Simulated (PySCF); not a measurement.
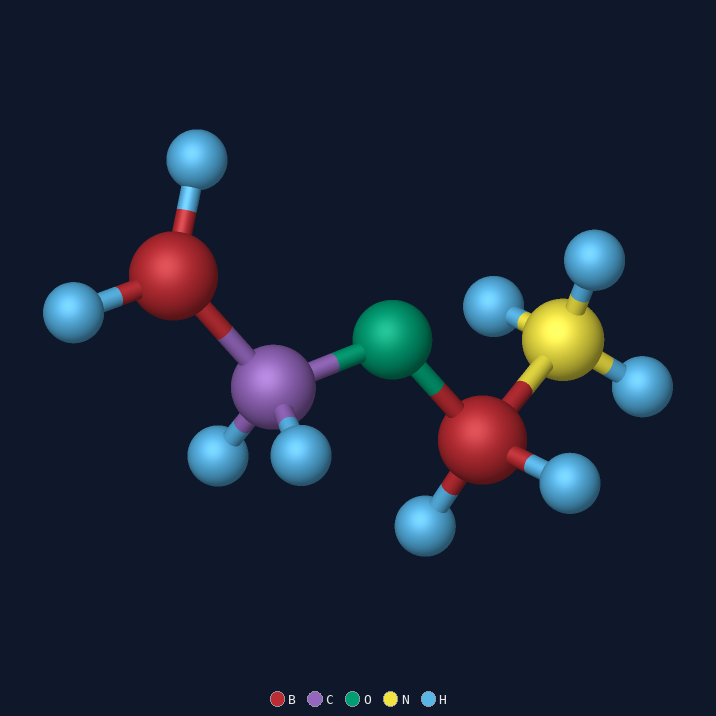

The picture comes from a calculation with PySCF.

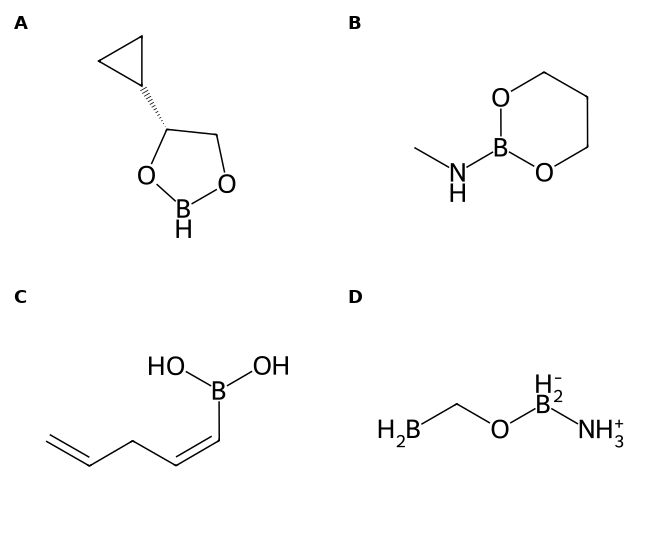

**Which structural formula matches the 3D model?**

D, `BCO[BH2-][NH3+]`.

Cost: 4 timed runs behind this (inputs of 14 to 18 atoms) took 38 s to 2.3 min of wall time each, on one thread of Intel Xeon at 2.5 GHz or Intel Xeon at 2.7 GHz. The hosts were shared, so the times are rough.
